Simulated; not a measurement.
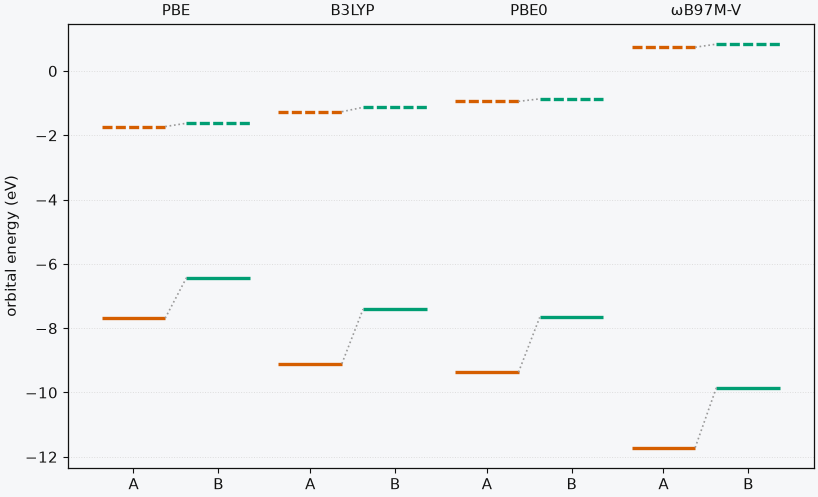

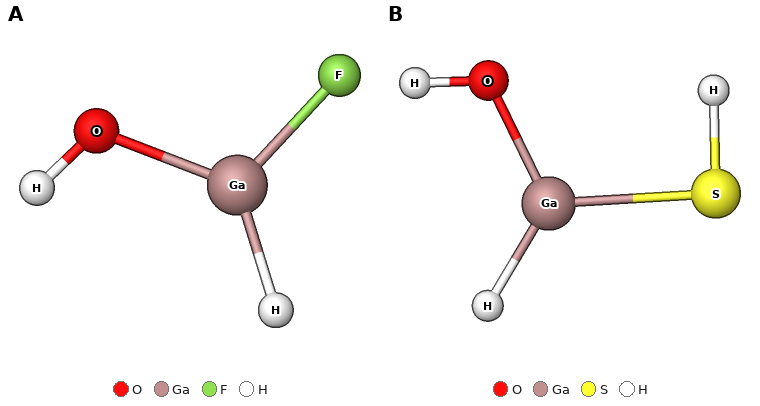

One change: A, GaH₂OF (SMILES [OH][GaH][F]), becomes B, GaH₃SO (SMILES [OH][GaH][SH]). F on Ga is replaced by SH. HOMO (solid) and LUMO (dashed) computed in def2-TZVPP at PBE0-D4/def2-TZVP geometries, both minima by their frequencies, gas phase. Empty levels above zero depend strongly on the basis.

> What does the change do to HOMO and LUMO?

PBE: the HOMO rises by 1.26 eV, the LUMO rises by 0.10 eV, and the separation goes from 5.96 to 4.81 eV. B3LYP: the HOMO rises by 1.70 eV, the LUMO rises by 0.14 eV, and the separation goes from 7.84 to 6.28 eV. PBE0: the HOMO rises by 1.71 eV, the LUMO rises by 0.08 eV, and the separation goes from 8.42 to 6.80 eV. ωB97M-V: the HOMO rises by 1.87 eV, the LUMO rises by 0.10 eV, and the separation goes from 12.46 to 10.69 eV.

> Do the functionals agree on the effect?

They agree on the direction for both levels; the HOMO shift lies between 1.26 and 1.87 eV and the LUMO shift between 0.08 and 0.14 eV, while the separations themselves differ by up to 6.5 eV between functionals.
